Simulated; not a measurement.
## Electronic structure of B2H2N (doublet) in real space

```yaml
atoms:
  - { symbol: B, position_ang: [0.5064, 0.7180, -0.6026] }
  - { symbol: B, position_ang: [-0.5755, -0.5604, -0.3585] }
  - { symbol: N, position_ang: [-0.8397, 0.7040, -0.7756] }
  - { symbol: H, position_ang: [1.5448, 1.2723, -0.6334] }
  - { symbol: H, position_ang: [-0.9268, -1.6481, -0.0759] }
```

Geometry: B3LYP-D4/def2-TZVP.

Computed with isolated molecule in a Gaussian basis; Kohn-Sham density functional theory, functional PBE0.

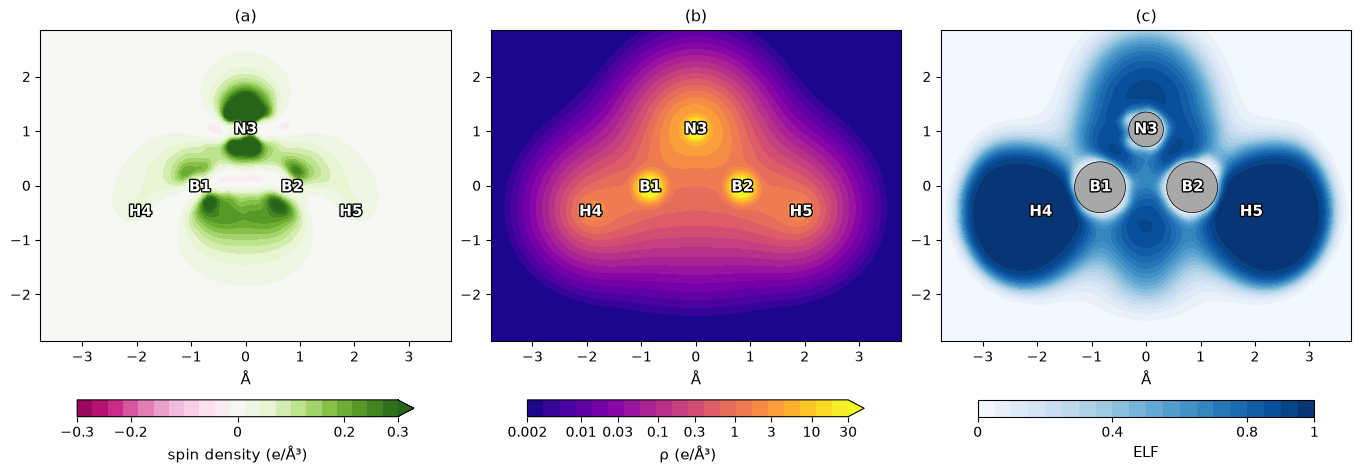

Figure 1. (a) spin density (α minus β); (b) total electron density; (c) ELF on the molecular plane. Grey discs cover the atomic cores in the ELF map.

What does the map show?

- The section cuts through B, N and H sites.
- B–N (1.36 Å): the density is about 2.1 e/Å³ at the midpoint; the ELF peaks at about 0.90 between the atoms (a short, strongly polar bond).
- B–B (1.69 Å): the density is about 1 e/Å³ at the midpoint; the ELF peaks at about 0.70 between the atoms.
- B–H (1.18 Å): ρ at the midpoint is about 1.3 e/Å³; the ELF climbs to about 1 towards the hydrogen, as it does in any bond to H: a covalent bond by its length.
- The ELF also peaks beside N3, away from the bonds: non-bonding electrons, paired or unpaired.
- The unpaired spin (1 electron) lies mostly on N3 (about 0.3), B1 (about 0.3) and B2 (about 0.3), in electrons by Hirshfeld's partition.

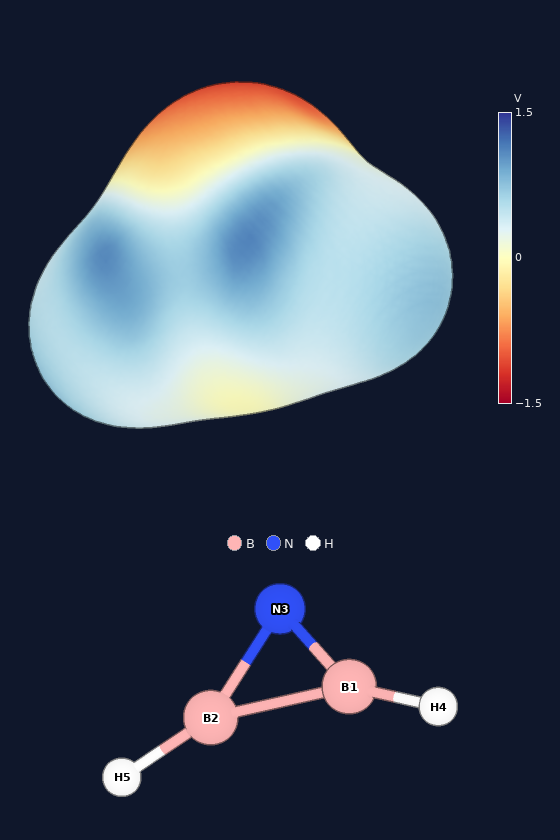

Figure 2. The electrostatic potential painted on the density surface at 0.002 e/bohr³, seen at a tilt; the colour scale runs from red (negative) to blue (positive). The bare structure is drawn below in the same view.

Where is the surface potential most negative and most positive?

The most negative region (about −1.2 V) lies over N3, the most positive (about +1.1 V) over B1 and B2. N3 is a likely acceptor of a hydrogen bond.

How polar is the molecule by this calculation?

Its dipole moment is 1.37 D.

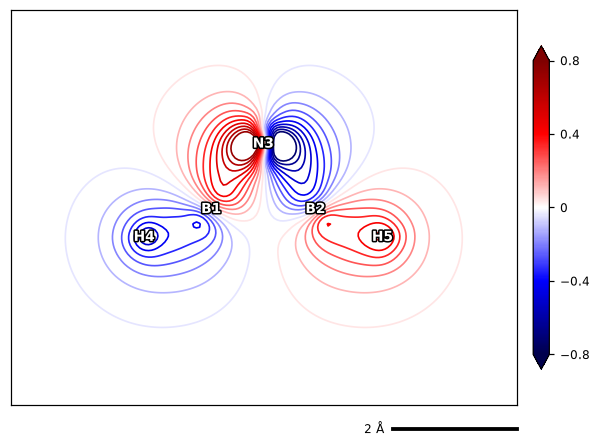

Figure 3. The HOMO−1 (β) on the molecular plane (values in Å⁻³ᐟ²; the overall sign is arbitrary).

Where does this orbital lie, and at what energy?

It lies mainly on N3 (about 40 %), B1 (about 20 %), B2 (about 20 %), H4 (about 10 %) and H5 (about 10 %); it is symmetric in the molecular plane (an in-plane orbital: σ, lone-pair or in-plane π type). Its energy is −10.61 eV.

The run behind this (5 atoms in its input) took 3.6 s of wall time on 2 threads of Arm Neoverse N1. Launch command: `dft run input.yaml --threads 2 --pin off --max-ram 4350MiB --events-out events.jsonl --progress --plain --runs-dir runs`. The host was shared with other jobs. The program was a development build.
